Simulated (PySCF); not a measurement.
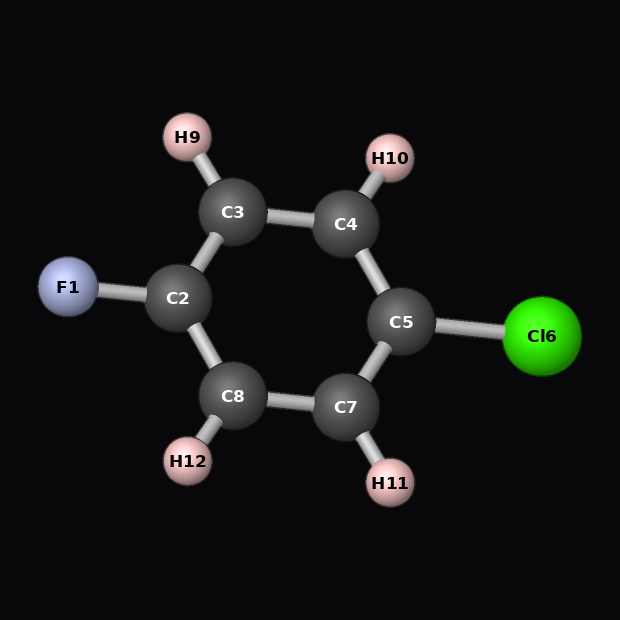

The computed structure is the end point of a GFN2-xTB optimisation. No frequency run is at hand to confirm it as a minimum. Method: GIAO PBE0/pcSseg-1 NMR shielding, non-relativistic, gas phase (PySCF 2.14.0). Principal shieldings σ11 ≤ σ22 ≤ σ33, span Ω = σ33 − σ11, skew κ = 3(σiso − σ22)/Ω.

Give the shielding tensors of the F atoms.

| atom | σ11 | σ22 | σ33 | σiso | Ω | κ |
| --- | --- | --- | --- | --- | --- | --- |
| F1 | 208.3 | 297.4 | 362.7 | 289.5 | 154.4 | −0.15 |

Shieldings and span in ppm.

Run time: the PBE0/pcSseg-1 NMR shielding run behind this (12 atoms in its input) needed 32 s on one thread (processor not recorded).
